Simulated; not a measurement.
# Ba(110) slab, 5 layers: phonon inputs changed

Which inputs matter for the phonons of Ba(110) slab, 5 layers, and which break the run?

Program: an electronic-structure code. Level of theory: DFT LDA, scalar-relativistic, plane waves, PAW. Results are calculated unless marked as measured.

### 1. Starting point

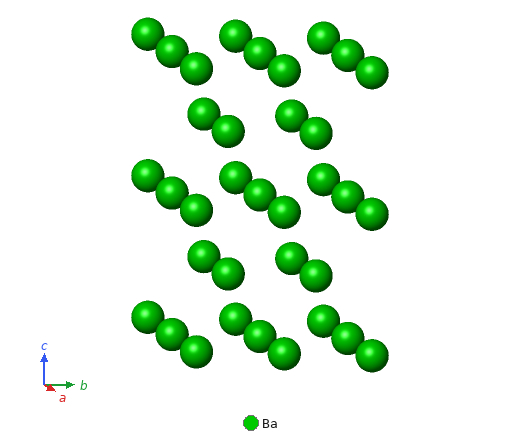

The starting structure, seen slightly off an axis (barium green). 2×2×1 cells are drawn. Some periodic images of atoms are drawn too.

The cell holds 5 atoms: 5 Ba. Its edges and angles: a = 4.127 Å, b = 4.127 Å, c = 52.197 Å, α = 90.0°, β = 90.0°, γ = 67.8°. Vacuum lies along c.

### 2. Linear response at the zone centre

The cell comes from relaxations at this level that are not shown. The zone centre comes first: it holds the modes that light can see, as far as symmetry allows. No field response is asked, since the mesh shows no gap.

The input, input.yaml:

```yaml
crystal:
  lattice:
    - [2.3015134773, 3.4258914366, 0.0]
    - [-2.3015134773, 3.4258914366, 0.0]
    - [0.0, 0.0, 52.1974011064]
  atoms:
    - { symbol: Ba, position: [0.0, 0.0, 0.1311883951] }
    - { symbol: Ba, position: [0.5, 0.5, 0.1954043717] }
    - { symbol: Ba, position: [0.0, 0.0, 0.2605369178] }
    - { symbol: Ba, position: [0.5, 0.5, 0.3256694639] }
    - { symbol: Ba, position: [0.0, 0.0, 0.3898854405] }
  periodic: [true, true, false]
kpoints:
  mp_grid: { grid: [8, 8, 1] }
hamiltonian:
  xc: lda
scf:
  occupations: { method: methfessel_paxton, width: 0.15 }
output:
  eigenvalues: true
phonons:
  method: dfpt
```

The run is started by

```sh
$ dft run input.yaml --threads 8 --pin off --max-ram 14336MiB --backend cpu --events-out ev --progress --plain --runs-dir out
```

Numbers of over 12 decimals in the logs are rounded to 6 here.

The log of the run:

```text
Warning: crystal.symmetry: narrowed to the stabiliser of the run's FFT grids — unitary ops 8 → 4. A phonons.method: dfpt run fills in the rows of the dynamical matrix that it does not solve by its symmetry operations, which is exact only for operations that map its FFT grids onto themselves: filled in by any other, the frequencies could depend on the order in which like atoms are typed, or, by more than the grids' own error, on where the crystal sits among the grids' points. Excluded: 4 operations. The run can therefore solve more perturbations, solve them on more k-points, or both, and cost more. [rest of the remark cut]
Engine: dft, aarch64-unknown-linux-gnu
Pseudopotentials: kind: paw
Pseudopotential: Ba, paw, valence charge 10, recommended cutoff 420 eV (normal), Ba.paw
Functional definition: SPW92
  exchange = slater_x
  correlation = pw_c
Crystal: 5 atoms, lattice volume = 823.125 Å³
Basis set: ecut = 420 eV, 16003 PW (Γ), exchange–correlation on 60×60×720 points (8 copies of the dense FFT grid, shifted against one another)
Bands: 30, of which v1, the nominal top of the filled ones, is band 25 counted from 1 (24 counted from 0)
Symmetry: 8 space group operations
k-points: 21 of 64 (irreducible under 4 space group operations)
Non-local potential: Ba, projectors of the file, l = 0: 3, l = 1: 2, l = 2: 2, l = 3: 2
PAW form: soft (Blöchl's): semilocal exchange-correlation on the pseudo side does not see the compensation charge
PAW frozen core: Ba, regenerated for the run's functional, and the local potential with it (the file was generated under x = pbe(κ = 0.804, μ = 0.219515), c = pbe(β = 0.066725))
PAW one-centre angular grid: Ba, 194 points (default); XC on 64 Gauss nodes
Initial density: superposition of atomic densities (neutral atoms: chi_scale 0, normalization atom), corrected by the library's trained network
Initial wavefunctions: pseudopotential atomic-orbital guess
Functional: x = slater, c = lda
SCF iter   1: F=—  HF=-28897.104186 eV  |F-HF|=—  |Δ(HF+E_count)|=         —  Δρ=2.07e-3  dr2=3.09e-2  ethr=1.77e-3  ⟨swp⟩=21.7  Hψ=14348  notcnv=0
automatic band count: the SCF goes on with 35 bands, as 30 were too few: they end inside the smearing window of the response
preconditioner: auto → LDOS  [metal: Δε(μ)=0.021 eV  Ē_g=1.623 eV  σ=0.150 eV  W_gap=0.12  n_scr=56 (ndim 8)  ℏωp=4.1 eV  f_vac=0.629  D(μ)=4.56/eV (n_scr^D=16)  β→1.0]
SCF iter   2: F=—  HF=-28897.104672 eV  |F-HF|=—  |Δ(HF+E_count)|=   4.86e-4  S|Δr|=    0.00e0  Δρ=4.90e-4  dr2=4.46e-3  ethr=6.18e-5  ⟨swp⟩=2.9  Hψ=1486  notcnv=0  defer=7
SCF iter   3: F=—  HF=-28897.103863 eV  |F-HF|=—  |Δ(HF+E_count)|=   8.09e-4  S|Δr|=    0.00e0  Δρ=1.50e-4  dr2=9.53e-4  ethr=8.91e-6  ⟨swp⟩=3.5  Hψ=1727  notcnv=0  defer=7
SCF iter   4: F=—  HF=-28897.103860 eV  |F-HF|=—  |Δ(HF+E_count)|=   3.36e-6  S|Δr|=    0.00e0  Δρ=8.22e-5  dr2=1.72e-4  ethr=1.91e-6  ⟨swp⟩=1.3  Hψ=722  notcnv=0  defer=7
SCF iter   5: F=—  HF=-28897.103845 eV  |F-HF|=—  |Δ(HF+E_count)|=   1.49e-5  S|Δr|=    0.00e0  Δρ=2.24e-5  dr2=6.24e-6  ethr=3.44e-7  ⟨swp⟩=3.0  Hψ=1314  notcnv=0  defer=7
SCF iter   6: F=—  HF=-28897.103844 eV  |F-HF|=—  |Δ(HF+E_count)|=   1.00e-6  S|Δr|=    0.00e0  Δρ=8.16e-6  dr2=2.14e-6  ethr=1.25e-8  ⟨swp⟩=3.3  Hψ=1562  notcnv=0  defer=7
SCF iter   7: F=—  HF=-28897.103978 eV  |F-HF|=—  |Δ(HF+E_count)|=   1.34e-4  S|Δr|=    0.00e0  Δρ=1.45e-6  dr2=5.45e-8  ethr=4.29e-9  ⟨swp⟩=2.4  Hψ=1187  notcnv=0  defer=3
SCF iter   8: F=—  HF=-28897.103978 eV  |F-HF|=—  |Δ(HF+E_count)|=   2.38e-8  S|Δr|=    0.00e0  Δρ=4.94e-7  dr2=9.93e-9  ethr=1.09e-10  ⟨swp⟩=3.4  Hψ=1500  notcnv=0  defer=3
SCF iter   9: F=—  HF=-28897.103978 eV  |F-HF|=—  |Δ(HF+E_count)|=   2.90e-9  S|Δr|=    0.00e0  Δρ=1.19e-7  dr2=4.66e-10  ethr=1.99e-11  ⟨swp⟩=1.8  Hψ=906  notcnv=0  defer=3
SCF iter  10: F=—  HF=-28897.103978 eV  |F-HF|=—  |Δ(HF+E_count)|=  1.46e-10  S|Δr|=    0.00e0  Δρ=2.80e-8  dr2=1.02e-11  ethr=1.00e-12  ⟨swp⟩=3.5  Hψ=1482  notcnv=0  defer=2
SCF iter  11: F=-28897.103978 eV  HF=-28897.103978 eV  |F-HF|=7.64e-11  |Δ(HF+E_count)|=  4.00e-11  S|Δr|=    0.00e0  Δρ=8.61e-9  dr2=1.52e-12  ethr=1.00e-12  ⟨swp⟩=19.0  Hψ=5156  notcnv=0
SCF 1 converged in 11 iterations: F = -28897.103978 eV  dr2 = 1.52e-12
  greatest PAW one-centre occupation: 0.961 electrons in one spin orbital (limit 2), on the Ba atom at site 2 (counted from 0), in its partial waves of l = 0
DFPT response loops at Γ: preconditioner auto → none (partly filled bands, converged f_vac=0.631); β = 0.50; Broyden in place of MSR1
SCF converged after 11 iterations
Stability not checked: this state was not tested for a lower state beside it, because cold or Methfessel-Paxton smearing, or corrected tetrahedra, fill the levels in a way that the test cannot read (fill_not_monotonic; see scf.lower_state_search)
Free energy (F): -28897.103978 eV
Harris-Foulkes:  -28897.103978 eV  (|F-HF|=7.64e-11)
Internal energy: -28897.113195 eV  (E = F + TS)
E sigma→0 (E₀):  -28897.106282 eV
Entropy (-TS):   0.009217 eV (1.843 meV/atom)
Fermi energy:    -2.590023 eV
--- Per-component energies (eV) ---
  E_band       = -839.979884
  E_kinetic    = 837.195522
  E_local      = -109183.341064  (includes V_loc(G=0)·N_el)
  E_nonlocal   = 302.233358
  E_hartree    = 54033.962548
  E_xc         = -827.434661
  E_vxc        = -670.365773  (∫ρ·V_xc dr)
  E_paw        = -25288.975676  (= ΣΔE_a)
  E_vpaw       = -193.627173  (= ΣTr[D̂ρ^β])
  E_aug_tail   = -0.000011  (compensation charges beyond the density's cutoff)
  E_ewald      = 51227.834210
  E_core_change = 1.412578  (= ΣΔE_core)
  E_smearing   = 0.009217  (= −TS)
  E_closure    = 0.000000  (closes the sum)
  Σ components = -28897.103978   (vs F -28897.103978, Δ=0.00e0)
--- Band table (eV; the first three rows and the last of 21) ---
  k-point 0: bands = [... 21 lower, -4.9350, -4.4228, -3.9296, -3.6600, -2.2136, -2.1867, -1.7083 (-1.7083°), -1.6124 (-1.6124°), ... 6 higher]
  k-point 1: bands = [... 21 lower, -4.6809, -4.1808, -3.6758, -3.3852, -2.1698, -2.1316, -1.7570 (-1.7570°), -1.6918 (-1.6918°), ... 6 higher]
  k-point 2: bands = [... 21 lower, -4.0800, -3.6818, -3.2168, -2.8257, -2.1582, -2.1179, -1.9137, -1.8934, ... 6 higher]
  k-point 20: bands = [... 21 lower, -3.2961, -3.2643, -3.2596, -3.0777, -2.9904, -2.9786, -2.4207, -1.6790, ... 6 higher]
  ° read free of the cell's end (the report's vacuum.weakly_bound_levels)
--- Phonons (Γ-DFPT): 15 representative perturbations + reference, on 21 of 64 k-points (Σ response iterations 50) ---
  ASR residual: 5.754e-5 → 0.000e0 eV/Å²; symmetrization residual: 2.862e-5 eV/Å²
  The last average, over the group as it would stand without the narrowing to the FFT grids, took up to 4.970e-6 eV/Å² of the zone centre's force constants
  ASR residual per site (eV/Å²): 2.23e-5 5.10e-5 4.95e-5 5.75e-5 3.33e-5
  Γ frequencies (cm⁻¹): 0.00 0.00 0.00 7.46 13.79 15.38 16.85 17.57 23.86 32.48 43.56 46.69 50.84 67.54 79.43
  non-analytic LO–TO correction: not included (Born effective charges unavailable; polar crystals: no LO–TO splitting at Γ)
```

Elapsed: 2.5 min, on 8 threads of Arm Neoverse V2, shared host; peak memory 3.4 GiB; 19 min of CPU time.

The column dr2 measures how far the density is from self-consistency, as an energy; F and HF (Harris–Foulkes) agree once it is small.

Numbers from this step:

```
gap on the k-mesh                                       : 0 eV
sum-rule residual before enforcement                    : 5.75e-5 eV/Å²
point group                                             : mmm
area per atom                                           : 3.154 Å²
highest optical mode at the zone centre (no LO-TO term) : 79.43 cm⁻¹
lowest optical zone-centre mode                         : 7.46 cm⁻¹
```

Patterns of degenerate modes are one choice out of their space. Modes at Γ:

```tsv
mode	frequency (cm⁻¹)	symmetry
1	0.0	acoustic
2	0.0	acoustic
3	0.0	acoustic
4	7.5	B3g
5	13.8	B2u
6	15.4	B3g
7	16.9	B2g
8	17.6	B2u
9	23.9	Ag
10	32.5	B3u
11	43.6	B2g
12	46.7	B1u
13	50.8	B3u
14	67.5	Ag
15	79.4	B1u
```

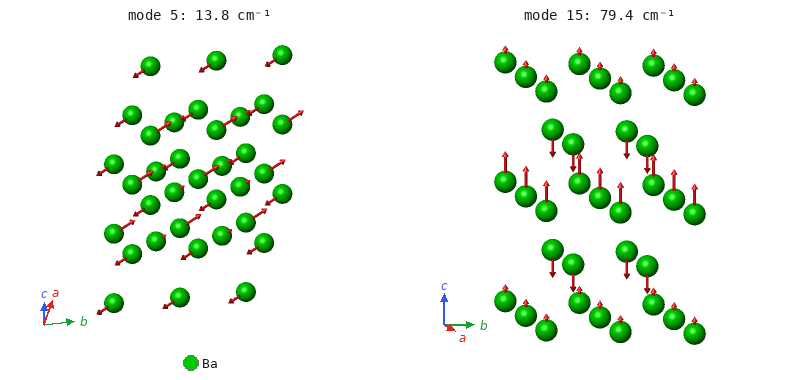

Displacement patterns of modes 5 and 15 at Γ; arrows are exaggerated. 2×2×1 cells are drawn. Some periodic images of atoms are drawn too.

Before it was imposed, the acoustic sum rule was missed by 5.8e-5 eV/Å². Small misses are needed for a sound result but don't prove that mesh and cutoff are converged. The lowest optical mode is real, 7.5 cm⁻¹.

### 3. Phonons on a q mesh

Stability and thermal properties need the whole zone. Linear response on a 2×2×1 q mesh gives force constants as far as a supercell of that size would.

Changes to input.yaml since step 2:

```diff
@@ -22 +22,6 @@
   method: dfpt
+  qmesh: [2, 2, 1]
+  temperatures: { t_max: 1000, t_step: 50 }
+  qpath:
+    path: [[0.0, 0.0, 0.0], [0.5, 0.5, 0.0], [0.63717123, 0.36282877, 0.0]]
+    npoints: 10
```

The log of the run:

```text
[...]
Crystal: 5 atoms, lattice volume = 823.125 Å³
Basis set: ecut = 420 eV, 16003 PW (Γ), exchange–correlation on 60×60×720 points (8 copies of the dense FFT grid, shifted against one another)
Bands: 30, of which v1, the nominal top of the filled ones, is band 25 counted from 1 (24 counted from 0)
Symmetry: 8 space group operations
k-points: 21 of 64 (irreducible under 4 space group operations)
[...]
SCF iter   1: F=—  HF=-28897.104186 eV  |F-HF|=—  |Δ(HF+E_count)|=         —  Δρ=2.07e-3  dr2=3.09e-2  ethr=1.77e-3  ⟨swp⟩=21.7  Hψ=14348  notcnv=0
[...]
SCF iter  11: F=-28897.103978 eV  HF=-28897.103978 eV  |F-HF|=7.64e-11  |Δ(HF+E_count)|=  4.00e-11  S|Δr|=    0.00e0  Δρ=8.61e-9  dr2=1.52e-12  ethr=1.00e-12  ⟨swp⟩=19.0  Hψ=5156  notcnv=0
SCF 1 converged in 11 iterations: F = -28897.103978 eV  dr2 = 1.52e-12
[...]
phonons: the bands overlap, so this run is a metal and interpolates without the dipole-dipole term. If the crystal is really an insulator or semiconductor, its LO-TO splitting is missing
NSCF: frozen V_eff on 21 k-points
[...]
DFPT response loops at q = (0, 0, 0) (fractional): preconditioner auto → none (partly filled bands, converged f_vac=0.631); β = 0.50; Broyden in place of MSR1
[...]
SCF converged after 11 iterations
[...]
Free energy (F): -28897.103978 eV
[...]
Internal energy: -28897.113195 eV  (E = F + TS)
E sigma→0 (E₀):  -28897.106282 eV
Entropy (-TS):   0.009217 eV (1.843 meV/atom)
Fermi energy:    -2.590023 eV
[...]
--- Band table (eV; the first three rows and the last of 21) ---
  k-point 0: bands = [... 21 lower, -4.9350, -4.4228, -3.9296, -3.6600, -2.2136, -2.1867, -1.7083 (-1.7083°), -1.6124 (-1.6124°), ... 6 higher]
  k-point 1: bands = [... 21 lower, -4.6809, -4.1808, -3.6758, -3.3852, -2.1698, -2.1316, -1.7570 (-1.7570°), -1.6918 (-1.6918°), ... 6 higher]
  k-point 2: bands = [... 21 lower, -4.0800, -3.6818, -3.2168, -2.8257, -2.1582, -2.1179, -1.9137, -1.8934, ... 6 higher]
  k-point 20: bands = [... 21 lower, -3.2961, -3.2643, -3.2596, -3.0777, -2.9904, -2.9786, -2.4207, -1.6790, ... 6 higher]
  ° read free of the cell's end (the report's vacuum.weakly_bound_levels)
--- Phonons (Γ-DFPT): 15 representative perturbations + reference (Σ response iterations 50) ---
  ASR residual: 6.235e-5 → 0.000e0 eV/Å²; symmetrization residual: 2.902e-5 eV/Å²
[...]
ASR residual per site (eV/Å²): 2.36e-5 5.60e-5 3.82e-5 6.23e-5 3.49e-5
[...]
--- Phonons (arbitrary-q DFPT): 3 irreducible q on the 2×2×1 mesh ---
  q = [0.0000, 0.0000, 0.0000] (star 1, of the zone-centre solve; hermiticity 3.32e-5, symmetrization 6.55e-14, taken by the last average 2.86e-6): 0.00 0.00 0.00 7.46 13.79 15.38 16.85 17.57 23.86 32.48 43.56 46.69 50.84 67.54 79.43
  q = [0.0000, -0.5000, 0.0000] (star 2, 15 solved perturbations on 34 of 64 k-point pairs; hermiticity 2.52e-5, symmetrization 4.62e-8, taken by the last average 5.26e-6): 28.12 28.24 30.48 32.85 38.87 49.70 50.01 53.45 54.52 56.17 76.99 77.21 80.93 82.49 85.53
[...]
sum rule: each row above includes the acoustic sum rule's correction from the zone centre's row sums; it moved no ω² by more than (0.35 cm⁻¹)²
  mesh force constants: q→R imaginary residual 1.15e-17; ASR residual 6.235e-5 → 0.000e0 eV/Å²; symmetrization residual 1.776e-15 eV/Å²
  interpolated dispersion: 21 rows × 15 modes
  density of states and harmonic sums: on the 16×16×1 q-mesh, interpolated from the force constants of a 2×2×1 supercell (no non-analytic term)
  largest difference from the sums on the solved wave vectors: F 1.19e-1 eV, S 1.82e-4 and C_V 6.29e-5 eV/K
  zero-point energy: 0.048537 eV/cell   skipped modes (ω ≤ 0): 4, of them read as no rigid motion or as one in doubt: 1 (7.812e-3 modes/cell left out, lowest -2.11 cm⁻¹)   left out of the sums: 1.30e-3 of the cell's modes: C_V's classical limit lies that fraction below 3 k_B per atom; for a crystal, a wire or a layer, F and S can be off by more, and a phonons.interpolated_qmesh denser along its periods is the remedy for the sampling
```

The job ended after 9.5 min (8 threads; peak memory 4.2 GiB).

Numbers from this step:

| Quantity | Value |
| --- | --- |
| sum-rule residual before enforcement | 6.23e-5 eV/Å² |
| lowest frequency on the path | -2.632 cm⁻¹ |
| highest frequency on the path or at a solved wavevector | 85.53 cm⁻¹ |
| mean frequency | 52.3 cm⁻¹ |
| lowest mode on the q mesh (acoustic modes at Γ apart) | 7.46 cm⁻¹ |
| zero-point energy per atom | 9.71 meV |
| heat capacity at 300 K | 24.76 J/(mol atoms K) |
| vibrational entropy at 300 K | 61.61 J/(mol atoms K) |

Frequencies (cm⁻¹) solved at each irreducible wavevector; negative means imaginary. Frequencies by wavevector, by row:

```tsv
q in reciprocal lattice units	star	mode 1	mode 2	mode 3	mode 4	mode 13	mode 14	mode 15
0 0 0	1	0	0	0	7.5	50.8	67.5	79.4
0 -0.5 0	2	28.1	28.2	30.5	32.9	80.9	82.5	85.5
-0.5 -0.5 0	1	16.7	22.2	39.1	52.5	79.2	84	85
```

Symmetry leaves 3 wavevectors to solve. The lowest mode among them, the acoustic zeros apart, lies at Γ and is real, 7.5 cm⁻¹.

(Continued in part 2 of 2.)

[Logs are printed without paths, hosts, clocks, repeated set-up lines and the standing remarks that a program may print on its own settings, such as how far it seeks lower states.]

[Hosts, paths, dates, database ids (printed as entryN), source tags and the programs' standing remarks are cut or masked in the printed files.]
